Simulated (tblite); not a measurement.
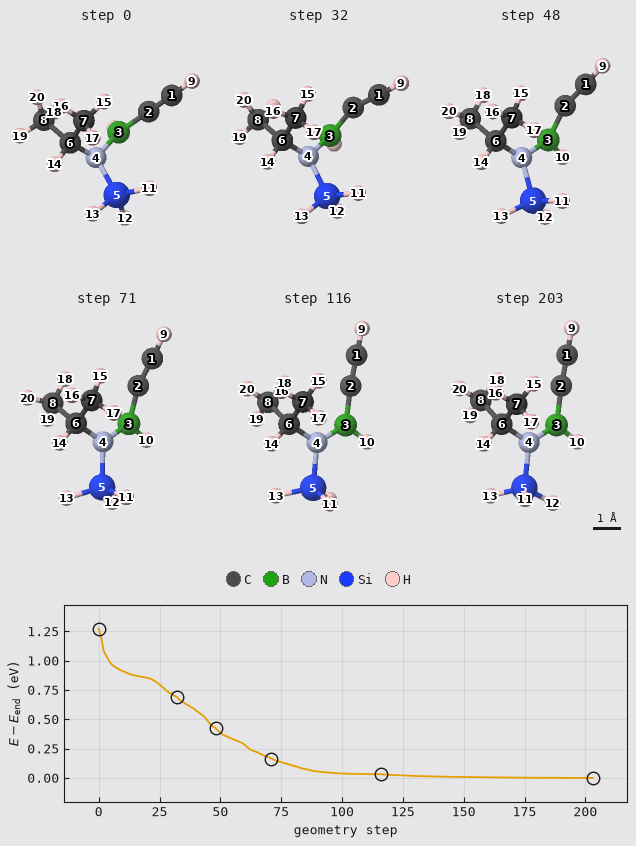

Frames of a relaxation of C5H12BNSi, marked on the history of the run. A ball-and-stick model, seen face on.

These are results of tblite 0.8.0, GFN2-xTB geometry optimisation, gas phase, not measurements. 

**Describe the path.**

Over 203 geometry steps the energy falls by 1.274 eV. The largest move after the best rigid fit is that of H9, 2.54 Å. By element the largest moves are H 2.54 Å, C 1.63 Å, B 0.79 Å, Si 0.77 Å, N 0.51 Å. Some distances before and after: B3–N4 1.495 → 1.404 Å, N4–C6 1.419 → 1.465 Å, C7–H16 1.125 → 1.088 Å, C2–B3 1.547 → 1.519 Å. Bond angles that change, for instance: B3–N4–Si5 116.0° → 123.7°, B3–N4–C6 115.7° → 122.6°, N4–Si5–H11 114.3° → 107.7°. Among other motions, groups turn about C6–C8 by about 45°. The run took 3.8 s on 1 thread of Intel(R) Xeon(R) Processor @ 2.70GHz, on a shared host. From step 0 to 32: H10 moves most (0.68 Å), energy −0.581 eV. From step 32 to 48: H10 moves most (0.92 Å), energy −0.266 eV. From step 48 to 71: H9 moves most (0.88 Å), energy −0.261 eV. From step 71 to 116: H9 moves most (0.82 Å), energy −0.134 eV. From step 116 to 203: H atoms move most (0.69 Å), energy −0.031 eV.

```csv
step,"E − E(0), eV"
0,0.0000
1,-0.0759
2,-0.1881
3,-0.2289
4,-0.2630
5,-0.2990
6,-0.3172
7,-0.3307
8,-0.3425
9,-0.3544
10,-0.3637
20,-0.4197
30,-0.5522
40,-0.6992
51,-0.9045
61,-1.0108
71,-1.1087
81,-1.1748
91,-1.2211
101,-1.2369
112,-1.2404
122,-1.2499
132,-1.2579
142,-1.2630
152,-1.2668
162,-1.2698
173,-1.2713
183,-1.2724
193,-1.2732
203,-1.2737
```
